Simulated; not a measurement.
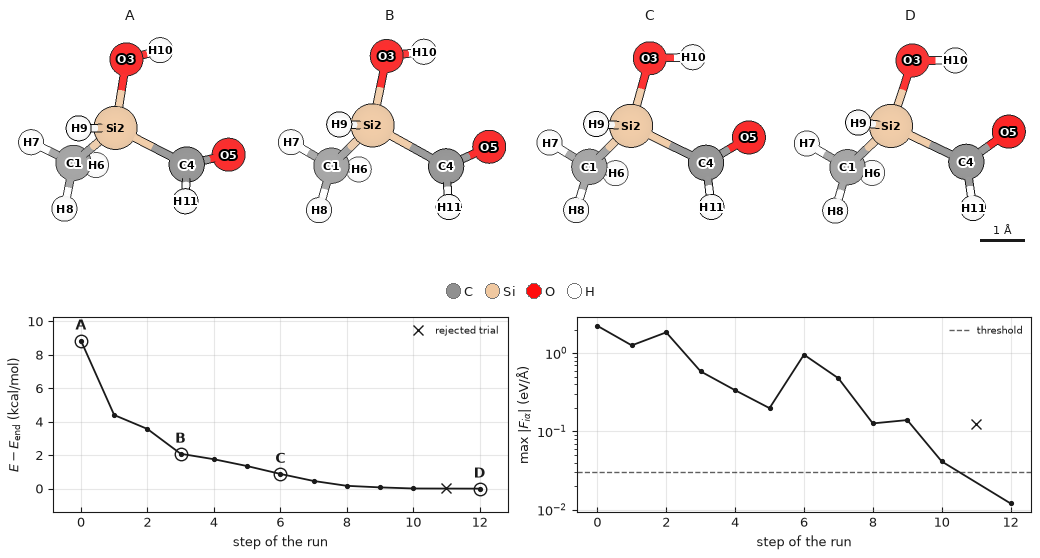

Frames of a relaxation of C₂H₆O₂Si (coarse preliminary run), marked on the history of the run. Style: ball-and-stick. Shown at a tilt.

The start comes from a force field.

The calculation used RKS PBE-D4/def2-SVP.

The input:
```yaml
crystal:
  periodic: [false, false, false]
  atoms:
    - {symbol: C, position_ang: [-0.661100, 1.161900, 0.591500]}
    - {symbol: Si, position_ang: [0.237300, -0.387900, 0.402800]}
    - {symbol: O, position_ang: [1.856400, -0.114600, 0.476900]}
    - {symbol: C, position_ang: [-0.179400, -1.247300, -1.199400]}
    - {symbol: O, position_ang: [0.354200, -0.976900, -2.236300]}
    - {symbol: H, position_ang: [-0.476300, 1.909800, -0.240400]}
    - {symbol: H, position_ang: [-0.435300, 1.708200, 1.525200]}
    - {symbol: H, position_ang: [-1.749300, 1.038100, 0.562400]}
    - {symbol: H, position_ang: [-0.113400, -1.233400, 1.597900]}
    - {symbol: H, position_ang: [2.311800, 0.078900, -0.341600]}
    - {symbol: H, position_ang: [-1.079400, -1.993900, -1.118300]}
basis:
  gaussian: {orbitals: def2-SVP}
hamiltonian: {xc: pbe, dispersion: d4}
relax: {f_tol: 0.03, max_steps: 200}
```

Command:
```bash
dft run in.yaml --threads 4 --pin off --events-out ev --progress --plain --max-ram 10444MiB
```

> Describe the path.

O5 moves most after the best rigid fit: 0.66 Å. By element the largest moves are O 0.66 Å, H 0.54 Å, C 0.18 Å, Si 0.13 Å. Some distances before and after: Si2–C4 1.865 → 1.947 Å, C1–Si2 1.801 → 1.878 Å, C4–H11 1.172 → 1.135 Å, Si2–O3 1.644 → 1.677 Å. Bond angles that change, for instance: Si2–O3–H10 117.7° → 106.5°, Si2–C4–H11 113.9° → 124.6°, O3–Si2–C4 109.6° → 99.7°. Among other motions, groups turn about Si2–O3 by about 35°, Si2–C4 by about 35°. Over 11 accepted moves (12 points after the start) the energy falls by 8.85 kcal/mol. Largest force component: 2.2 eV/Å at the start, 0.012 eV/Å at the end. The line search rejected the trial step at point 11 of the run, counted from 0. From step 0 to 3: H11 moves most (0.25 Å), energy −6.77 kcal/mol. From step 3 to 6: H10 moves most (0.31 Å), energy −1.21 kcal/mol. From step 6 to 12: O5 moves most (0.25 Å), energy −0.88 kcal/mol.

```csv
step,"E − E(0), kcal/mol","largest force component, eV/Å",note
0,0.00,2.2353,
1,-4.45,1.2569,
2,-5.28,1.8437,
3,-6.77,0.5850,
4,-7.09,0.3363,
5,-7.50,0.1985,
6,-7.97,0.9562,
7,-8.39,0.4778,
8,-8.68,0.1267,
9,-8.78,0.1397,
10,-8.84,0.0414,
11,-8.79,0.1250,rejected
12,-8.85,0.0120,
```

A run of the calculation behind this (11 atoms in its input) took 13 s of wall time on 4 threads of Arm Neoverse V2. The host was shared with other jobs. The program was a development build.
